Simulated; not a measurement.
# Geometry relaxation, with input and output: CH7NOSi (charge +1) (part 1 of 2)

System: CH7NOSi, charge +1, multiplicity 2.
Method: PBE0/def2-SVP, UKS.

The geometry comes from this level: PBE0-D4/def2-TZVP. Figures and captions count atoms from 1; the log counts them from 0 in places.

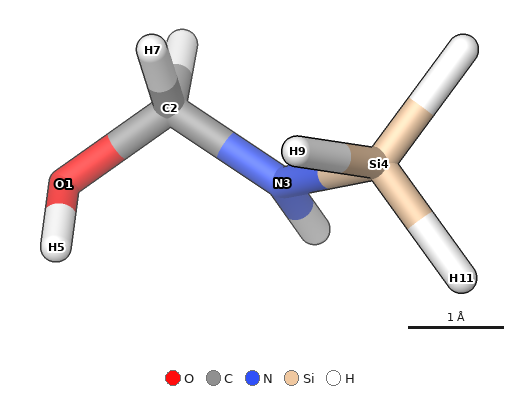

*The input geometry (stick view, seen at a tilt; atoms are numbered from 1 in the order of the input).*

Input
```yaml
crystal:
  periodic: [false, false, false]
  atoms:
    - {symbol: O, position_ang: [-1.208000, 1.808500, -0.668400]}
    - {symbol: C, position_ang: [-0.009800, 1.197800, -0.260600]}
    - {symbol: N, position_ang: [0.021500, -0.204300, -0.552200]}
    - {symbol: Si, position_ang: [0.472500, -1.425900, 0.571200]}
    - {symbol: H, position_ang: [-1.930700, 1.291100, -0.299300]}
    - {symbol: H, position_ang: [0.776900, 1.753100, -0.781300]}
    - {symbol: H, position_ang: [0.150800, 1.320600, 0.820400]}
    - {symbol: H, position_ang: [0.033200, -0.410500, -1.539700]}
    - {symbol: H, position_ang: [-0.212700, -1.140500, 1.860100]}
    - {symbol: H, position_ang: [1.934400, -1.515500, 0.858100]}
    - {symbol: H, position_ang: [0.037100, -2.731600, 0.012700]}
basis:
  gaussian:
    orbitals: def2-SVP
total_charge: 1
magnetization:
  spin_polarized: true
  initial_magnetization: 1
hamiltonian:
  xc: pbe0
relax: {}
```

Machine: 1 thread of Arm Neoverse V1, 24 GiB of memory available, shared host.

Launch command:
```bash
dft run job.yaml --threads 1 --pin off --max-ram 3480MiB --events-out events.jsonl --progress --plain --runs-dir runs
```

What the program printed
```
The last accepted step is kept in runs//last_step.txt (removed where the run ends without a failure and the disk answers)
Functional definition: PBE0
  name "PBE0"
  parameter a = 0.25
  parameter kappa = 0.804
  parameter beta = 0.06672455060314922
  exchange = (1 - a)*pbe_x(kappa = kappa, mu = beta*pi^2/3) + a*exact_x
  correlation = pbe_c(beta = beta)
1026 factors; integrals over basis functions are off by at most 4.6e-4 eV
mean field evaluation 1: about -12526.0745 eV, gradient 5.8e1 eV
mean field evaluation 2: about -12417.8679 eV, gradient 1.4e2 eV
mean field evaluation 4: about -12536.0670 eV, gradient 3.6e1 eV
mean field evaluation 8: about -12541.9392 eV, gradient 8.8e-1 eV
mean field evaluation 16: about -12541.9680 eV, gradient 1.2e-3 eV
mean field -12541.96795964 eV, -460.9088212656 hartree, gradient 3.4e-5 eV, S^2 0.757593; 2 other end points of the search recorded, 0 dependent functions left out
the calculation of the forces begins
reference -12541.96798468 eV, -460.9088221859 hartree; 21, 20 occupied and 74, 75 virtual orbitals, 1026 factors
relax step   1: F+E_penalty+E_count = -12541.96795964 eV  Δ(F+E_penalty+E_count) = +0.000e0 eV  max|allowed force component| = 2.668e0 eV/Å  Δτ_max = 0.0000 Å  (49 SCF iters, accepted)
these checks for a lower state are left out or cut short: starts, cluster_reference, orbital_swaps, neighbouring_geometries, increment
1026 factors; integrals over basis functions are off by at most 5.6e-4 eV
mean field evaluation 32: about -12542.3288 eV, gradient 2.6e-2 eV
mean field -12542.32877534 eV, -460.9220809980 hartree, gradient 7.7e-5 eV, S^2 0.756471; 0 other end points of the search recorded, 0 dependent functions left out
[... from here on the field's lines of each further geometry are left out, up to the last ...]
relax step   2: F+E_penalty+E_count = -12542.32877534 eV  Δ(F+E_penalty+E_count) = -3.608e-1 eV  max|allowed force component| = 1.466e0 eV/Å  Δτ_max = 0.1231 Å  (35 SCF iters, accepted)
relax step   3: F+E_penalty+E_count = -12542.44470642 eV  Δ(F+E_penalty+E_count) = -1.159e-1 eV  max|allowed force component| = 5.331e-1 eV/Å  Δτ_max = 0.0815 Å  (34 SCF iters, accepted)
relax step   4: F+E_penalty+E_count = -12542.41847903 eV  Δ(F+E_penalty+E_count) = +2.623e-2 eV  max|allowed force component| = 1.108e0 eV/Å  Δτ_max = 0.2000 Å  (34 SCF iters, rejected (line search))
relax step   5: F+E_penalty+E_count = -12542.47952253 eV  Δ(F+E_penalty+E_count) = -3.482e-2 eV  max|allowed force component| = 2.430e-1 eV/Å  Δτ_max = 0.0959 Å  (34 SCF iters, accepted)
relax step   6: F+E_penalty+E_count = -12542.49466119 eV  Δ(F+E_penalty+E_count) = -1.514e-2 eV  max|allowed force component| = 2.760e-1 eV/Å  Δτ_max = 0.1000 Å  (34 SCF iters, accepted)
relax step   7: F+E_penalty+E_count = -12542.52148070 eV  Δ(F+E_penalty+E_count) = -2.682e-2 eV  max|allowed force component| = 2.275e-1 eV/Å  Δτ_max = 0.1491 Å  (33 SCF iters, accepted)
relax step   8: F+E_penalty+E_count = -12542.55036266 eV  Δ(F+E_penalty+E_count) = -2.888e-2 eV  max|allowed force component| = 2.612e-1 eV/Å  Δτ_max = 0.1990 Å  (33 SCF iters, accepted)
relax step   9: F+E_penalty+E_count = -12542.56679020 eV  Δ(F+E_penalty+E_count) = -1.643e-2 eV  max|allowed force component| = 3.989e-1 eV/Å  Δτ_max = 0.1956 Å  (33 SCF iters, accepted)
relax step  10: F+E_penalty+E_count = -12542.58783046 eV  Δ(F+E_penalty+E_count) = -2.104e-2 eV  max|allowed force component| = 3.519e-1 eV/Å  Δτ_max = 0.2000 Å  (34 SCF iters, accepted)
relax step  11: F+E_penalty+E_count = -12542.60058392 eV  Δ(F+E_penalty+E_count) = -1.275e-2 eV  max|allowed force component| = 2.354e-1 eV/Å  Δτ_max = 0.0816 Å  (32 SCF iters, accepted)
relax step  12: F+E_penalty+E_count = -12542.60301470 eV  Δ(F+E_penalty+E_count) = -2.431e-3 eV  max|allowed force component| = 6.559e-1 eV/Å  Δτ_max = 0.1116 Å  (33 SCF iters, accepted)
relax step  13: F+E_penalty+E_count = -12542.60557582 eV  Δ(F+E_penalty+E_count) = -2.561e-3 eV  max|allowed force component| = 4.941e-1 eV/Å  Δτ_max = 0.2000 Å  (33 SCF iters, accepted)
relax step  14: F+E_penalty+E_count = -12542.63339880 eV  Δ(F+E_penalty+E_count) = -2.782e-2 eV  max|allowed force component| = 4.246e-1 eV/Å  Δτ_max = 0.2000 Å  (34 SCF iters, accepted)
relax step  15: F+E_penalty+E_count = -12542.63180407 eV  Δ(F+E_penalty+E_count) = +1.595e-3 eV  max|allowed force component| = 4.749e-1 eV/Å  Δτ_max = 0.1670 Å  (33 SCF iters, rejected (line search))
relax step  16: F+E_penalty+E_count = -12542.64559547 eV  Δ(F+E_penalty+E_count) = -1.220e-2 eV  max|allowed force component| = 2.177e-1 eV/Å  Δτ_max = 0.0835 Å  (32 SCF iters, accepted)
relax step  17: F+E_penalty+E_count = -12542.65135214 eV  Δ(F+E_penalty+E_count) = -5.757e-3 eV  max|allowed force component| = 4.296e-1 eV/Å  Δτ_max = 0.0978 Å  (32 SCF iters, accepted)
relax step  18: F+E_penalty+E_count = -12542.65465158 eV  Δ(F+E_penalty+E_count) = -3.299e-3 eV  max|allowed force component| = 2.504e-1 eV/Å  Δτ_max = 0.0351 Å  (30 SCF iters, accepted)
relax step  19: F+E_penalty+E_count = -12542.65944048 eV  Δ(F+E_penalty+E_count) = -4.789e-3 eV  max|allowed force component| = 2.807e-1 eV/Å  Δτ_max = 0.1735 Å  (32 SCF iters, accepted)
relax step  20: F+E_penalty+E_count = -12542.66454243 eV  Δ(F+E_penalty+E_count) = -5.102e-3 eV  max|allowed force component| = 1.993e-1 eV/Å  Δτ_max = 0.0245 Å  (31 SCF iters, accepted)
relax step  21: F+E_penalty+E_count = -12542.67008762 eV  Δ(F+E_penalty+E_count) = -5.545e-3 eV  max|allowed force component| = 6.343e-2 eV/Å  Δτ_max = 0.0910 Å  (32 SCF iters, accepted)
relax step  22: F+E_penalty+E_count = -12542.67219648 eV  Δ(F+E_penalty+E_count) = -2.109e-3 eV  max|allowed force component| = 1.506e-1 eV/Å  Δτ_max = 0.1432 Å  (31 SCF iters, accepted)
relax step  23: F+E_penalty+E_count = -12542.67451449 eV  Δ(F+E_penalty+E_count) = -2.318e-3 eV  max|allowed force component| = 7.938e-2 eV/Å  Δτ_max = 0.0151 Å  (28 SCF iters, accepted)
relax step  24: F+E_penalty+E_count = -12542.67549796 eV  Δ(F+E_penalty+E_count) = -9.835e-4 eV  max|allowed force component| = 3.197e-2 eV/Å  Δτ_max = 0.0331 Å  (30 SCF iters, accepted)
relax step  25: F+E_penalty+E_count = -12542.67600093 eV  Δ(F+E_penalty+E_count) = -5.030e-4 eV  max|allowed force component| = 3.843e-2 eV/Å  Δτ_max = 0.0547 Å  (28 SCF iters, accepted)
relax step  26: F+E_penalty+E_count = -12542.67612505 eV  Δ(F+E_penalty+E_count) = -1.241e-4 eV  max|allowed force component| = 2.377e-2 eV/Å  Δτ_max = 0.0353 Å  (30 SCF iters, accepted)
relax step  27: F+E_penalty+E_count = -12542.67622381 eV  Δ(F+E_penalty+E_count) = -9.876e-5 eV  max|allowed force component| = 1.134e-2 eV/Å  Δτ_max = 0.0051 Å  (26 SCF iters, accepted)
the calculation of the forces begins
reference -12542.67627226 eV, -460.9348512744 hartree; 21, 20 occupied and 74, 75 virtual orbitals, 1026 factors
relax step  28: F+E_penalty+E_count = -12542.67624657 eV  Δ(F+E_penalty+E_count) = -2.276e-5 eV  max|allowed force component| = 2.552e-3 eV/Å  Δτ_max = 0.0034 Å  (27 SCF iters, accepted)
1026 factors; integrals over basis functions are off by at most 5.4e-4 eV
mean field evaluation 224: about -12542.6762 eV, gradient 4.6e-5 eV
```

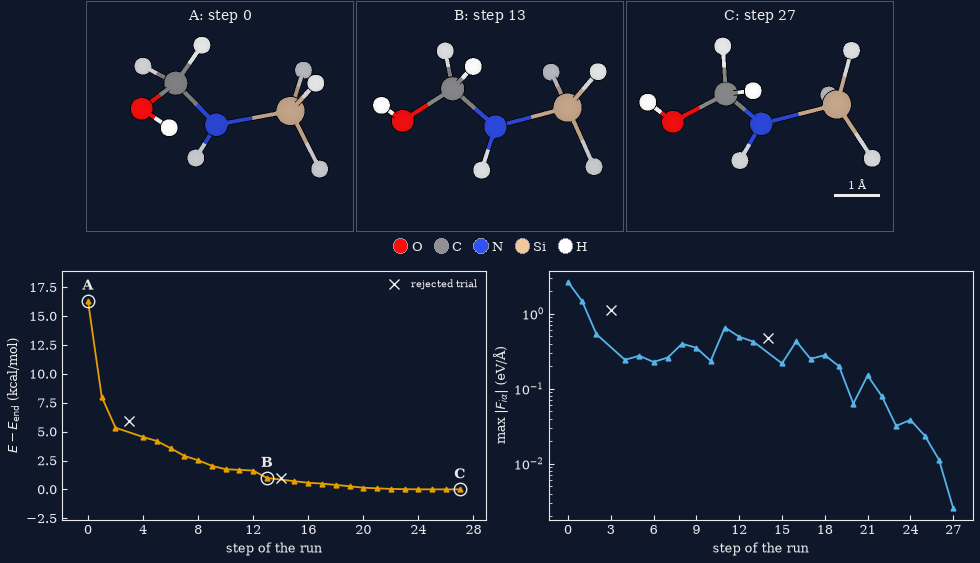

*Frames of the relaxation (ball-and-stick view, seen at a tilt) above the curves, on which the letters mark them (the first geometry is step 0 here and step 1 in the log).*

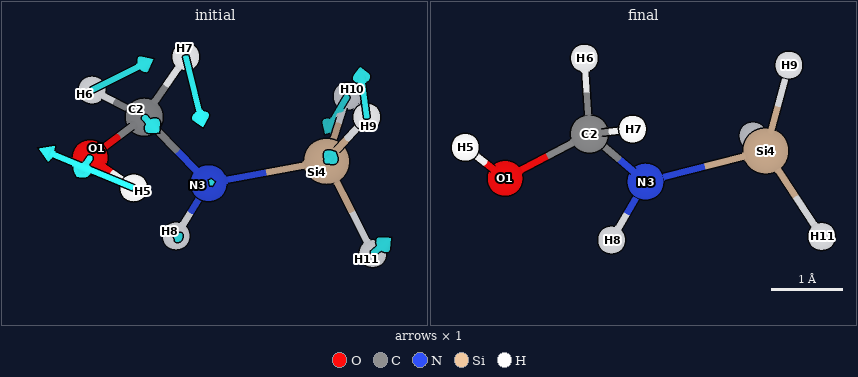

*Before (left) and after (right) the relaxation, at one scale (ball-and-stick view, seen at a tilt). The teal arrows give the displacements, at true length.*

The largest move after the best rigid fit is that of H5, 1.56 Å. Largest moves by element: H 1.56 Å, O 0.62 Å, C 0.50 Å, Si 0.34 Å, N 0.11 Å. Distances before and after: N3–Si4 1.720 → 1.846 Å, O1–C2 1.405 → 1.354 Å, C2–H6 1.095 → 1.125 Å, C2–H7 1.100 → 1.125 Å. Among the angles that change: N3–Si4–H10 115.2° → 103.2°, O1–C2–H6 104.7° → 114.6°, H9–Si4–H10 107.2° → 115.4°. After 27 geometry steps the energy has fallen by 16.3 kcal/mol. Largest force component: 2.7 eV/Å at the start, 0.0026 eV/Å at the end. The line search rejected the trial steps at points 3, 14 (counted from 0) and went back. (Atoms are counted from 1 in the order of the input.)

```
mean field -12542.67624657 eV, -460.9348503301 hartree, gradient 1.5e-5 eV, S^2 0.755388; 1 other end points of the search recorded, 0 dependent functions left out
the calculation of the forces begins
reference -12542.67627226 eV, -460.9348512744 hartree; 21, 20 occupied and 74, 75 virtual orbitals, 1026 factors
Total energy: -12542.67627226 eV, -460.9348512744 hartree
Atom 0 at    -0.957583     1.672613    -1.143413 Å, force    -0.001223     0.001447    -0.000139 eV/Å
Atom 1 at    -0.440074     1.013996    -0.079306 Å, force     0.000704    -0.000057     0.000169 eV/Å
Atom 2 at     0.005693    -0.265804    -0.466482 Å, force    -0.000114     0.001059     0.002225 eV/Å
Atom 3 at     0.793748    -1.562834     0.584612 Å, force    -0.001347     0.001447    -0.002552 eV/Å
Atom 4 at    -1.275765     2.553431    -0.904335 Å, force     0.000958    -0.002175    -0.000301 eV/Å
Atom 5 at     0.429653     1.530635     0.413083 Å, force     0.001072     0.000528     0.000382 eV/Å
Atom 6 at    -1.157660     0.867907     0.774893 Å, force    -0.000722    -0.000704     0.000909 eV/Å
Atom 7 at    -0.151880    -0.445044    -1.469448 Å, force     0.000868    -0.001789    -0.001046 eV/Å
Atom 8 at     0.837473    -0.936354     1.925194 Å, force    -0.000072     0.000107    -0.000357 eV/Å
Atom 9 at     2.112114    -1.769914    -0.064222 Å, force    -0.000154     0.000080     0.000411 eV/Å
Atom 10 at    -0.130518    -2.715833     0.450424 Å, force     0.000031     0.000058     0.000300 eV/Å
Dipole moment:    -0.009504     0.135868     0.219702 e Å
```

Trajectory as extended XYZ (Å, eV, eV/Å), 28 frames, from step=1 to step=28
```
11
Properties=species:S:1:pos:R:3:forces:R:3 step=1 energy=-12541.96796
O    -1.2080    1.8085   -0.6684    0.9191  -0.9480  -0.1680
C    -0.0098    1.1978   -0.2606   -1.1930   0.8967   0.5889
N     0.0215   -0.2043   -0.5522    0.5788   1.9949  -0.9273
Si    0.4725   -1.4259    0.5712   -0.1479  -2.6676   1.9555
H    -1.9307    1.2911   -0.2993   -0.5135   0.0501   0.1302
H     0.7769    1.7531   -0.7813    0.5551  -0.1401  -0.2805
H     0.1508    1.3206    0.8204    0.0750   0.1433   0.2053
H     0.0332   -0.4105   -1.5397   -0.5267  -0.2038  -0.9227
H    -0.2127   -1.1405    1.8601   -0.0459   0.2841  -0.0810
H     1.9344   -1.5155    0.8581    0.3074   0.4591  -0.2991
H     0.0371   -2.7316    0.0127   -0.0083   0.1312  -0.2013
11
Properties=species:S:1:pos:R:3:forces:R:3 step=2 energy=-12542.32877
O    -1.1897    1.7189   -0.7328    0.6909  -0.7874   0.3064
C     0.0160    1.2186   -0.2212   -0.8446   0.7595  -0.4077
N     0.1269   -0.1807   -0.5281   -0.4281   0.6067  -1.4665
Si    0.4524   -1.4926    0.6050    0.5337  -1.3195   1.1035
H    -1.9221    1.2423   -0.3102   -0.0665   0.2396  -0.0179
H     0.8178    1.7629   -0.7518    0.2097  -0.0207   0.0326
H     0.1349    1.3905    0.8646    0.0316  -0.1025  -0.0220
H    -0.0894   -0.4117   -1.5288    0.1103   0.3765   0.6948
H    -0.2309   -1.0916    1.8694   -0.0180  -0.0238  -0.1507
H     1.9490   -1.4631    0.8017   -0.1906   0.0986  -0.1062
H     0.0005   -2.7507   -0.0466   -0.0285   0.1730   0.0336
11
Properties=species:S:1:pos:R:3:forces:R:3 step=3 energy=-12542.44471
O    -1.1761    1.6969   -0.7927    0.0562  -0.5331   0.5008
C     0.0041    1.2306   -0.2293   -0.4812   0.4702  -0.3499
N     0.1184   -0.1749   -0.5202   -0.1125  -0.1837  -0.4295
Si    0.4837   -1.5459    0.6374    0.3391  -0.1888   0.2709
H    -1.9351    1.3223   -0.3009    0.3293   0.3357  -0.2739
H     0.8426    1.7504   -0.7384    0.0296  -0.0258   0.0959
H     0.0927    1.4071    0.8593    0.0094  -0.0551  -0.0411
H    -0.1162   -0.3872   -1.5102    0.0417   0.1757   0.3235
H    -0.2313   -1.1415    1.8782    0.0209  -0.0377  -0.0742
H     1.9789   -1.4422    0.7779   -0.2468  -0.0264  -0.0329
H     0.0034   -2.7730   -0.0401    0.0142   0.0689   0.0104
11
Properties=species:S:1:pos:R:3:forces:R:3 step=4 energy=-12542.41848 accepted=F
O    -1.1176    1.6747   -0.8661   -0.5868   0.4444  -0.9544
C    -0.0176    1.2115   -0.2586    0.3941  -0.3383   0.9152
N     0.0888   -0.2368   -0.5109   -0.0161   1.1081  -0.2473
Si    0.5465   -1.5825    0.6635   -0.0395  -0.0975  -0.2486
H    -1.8999    1.5166   -0.3324   -0.3110  -0.0029   0.1180
H     0.8840    1.7334   -0.6494    0.0427  -0.3228  -0.0457
H    -0.0513    1.3812    0.8309    0.3331  -0.1085   0.2083
H    -0.2697   -0.3524   -1.4728    0.0672  -0.5525   0.0574
H    -0.1856   -1.1890    1.8840   -0.0450   0.0219   0.1299
H     2.0138   -1.4199    0.7593    0.1563   0.0020   0.0477
H     0.0737   -2.7940   -0.0264    0.0049  -0.1539   0.0196
11
Properties=species:S:1:pos:R:3:forces:R:3 step=5 energy=-12542.47952
O    -1.1644    1.6854   -0.8301   -0.1645  -0.1106   0.2344
C    -0.0147    1.2291   -0.2388   -0.1355   0.0716  -0.0485
N     0.1093   -0.1894   -0.5185    0.0285   0.0262  -0.0224
Si    0.5156   -1.5641    0.6493    0.0325  -0.0180  -0.0029
H    -1.9404    1.4180   -0.3048    0.2430   0.1712  -0.2097
H     0.8560    1.7340   -0.7097   -0.0090  -0.0370   0.0294
H     0.0505    1.3981    0.8527   -0.0098  -0.0185  -0.0209
H    -0.1557   -0.3801   -1.4972   -0.0197  -0.0520   0.0377
H    -0.2153   -1.1642    1.8773    0.0111  -0.0143   0.0021
H     1.9938   -1.4430    0.7758    0.0059  -0.0075   0.0026
H     0.0305   -2.7810   -0.0351    0.0176  -0.0111  -0.0019
11
Properties=species:S:1:pos:R:3:forces:R:3 step=6 energy=-12542.49466
O    -1.1448    1.7193   -0.8616    0.0308  -0.1447   0.1757
C    -0.0295    1.2243   -0.2370   -0.2760   0.0358  -0.0539
N     0.0870   -0.2009   -0.5076   -0.0126   0.1294   0.0198
Si    0.5390   -1.5790    0.6514    0.0456   0.0437  -0.0417
H    -1.9440    1.5063   -0.3516    0.1725   0.1009  -0.1248
H     0.8681    1.7102   -0.6790    0.0275  -0.0678   0.0475
H     0.0040    1.3887    0.8566    0.0258  -0.0008  -0.0067
H    -0.2148   -0.3915   -1.4750   -0.0215  -0.0989  -0.0033
H    -0.1834   -1.1959    1.8888   -0.0067  -0.0074   0.0109
H     2.0153   -1.4354    0.7661    0.0067   0.0024  -0.0097
H     0.0683   -2.8033   -0.0303    0.0081   0.0075  -0.0136
11
Properties=species:S:1:pos:R:3:forces:R:3 step=7 energy=-12542.52148
O    -1.1035    1.7591   -0.9088   -0.1021  -0.0855   0.1524
C    -0.0595    1.2084   -0.2266   -0.1124  -0.0405  -0.0961
N     0.0377   -0.2193   -0.4854   -0.0212   0.1258  -0.0417
Si    0.5790   -1.5872    0.6539   -0.0132   0.0647  -0.0790
H    -1.9383    1.6351   -0.4264    0.2275   0.0773  -0.1334
H     0.8923    1.6444   -0.6183   -0.0324  -0.0637   0.0965
H    -0.0666    1.3733    0.8687    0.0189   0.0105  -0.0089
H    -0.3082   -0.4240   -1.4378   -0.0011  -0.0652   0.0877
H    -0.1416   -1.2323    1.9016    0.0254  -0.0254   0.0183
H     2.0527   -1.4038    0.7381   -0.0151   0.0092  -0.0048
H     0.1212   -2.8109   -0.0379    0.0257  -0.0073   0.0091
11
Properties=species:S:1:pos:R:3:forces:R:3 step=8 energy=-12542.55036
O    -1.0459    1.8114   -0.9733    0.0530  -0.2328   0.2612
C    -0.0977    1.1878   -0.2167    0.0834   0.1195  -0.1854
N    -0.0282   -0.2363   -0.4630   -0.1701   0.0017  -0.0768
Si    0.6151   -1.5924    0.6449    0.0521   0.0645   0.0093
H    -1.9120    1.8014   -0.5325    0.2473   0.0418  -0.1013
H     0.9216    1.5634   -0.5237   -0.2610  -0.0631   0.1241
H    -0.1613    1.3546    0.8797   -0.0226   0.0254  -0.0582
H    -0.4379   -0.4635   -1.3865    0.0522  -0.0122   0.1341
H    -0.0689   -1.2987    1.9317    0.0145   0.0032  -0.0502
H     2.0826   -1.3463    0.6941   -0.0553   0.0143  -0.0313
H     0.1978   -2.8384   -0.0338    0.0066   0.0377  -0.0255
```

Time and hardware: the run behind this (11 atoms in its input) took 3 min of wall time on one thread of Arm Neoverse V1. The machine was shared, so the time is rough. The program was a development build.
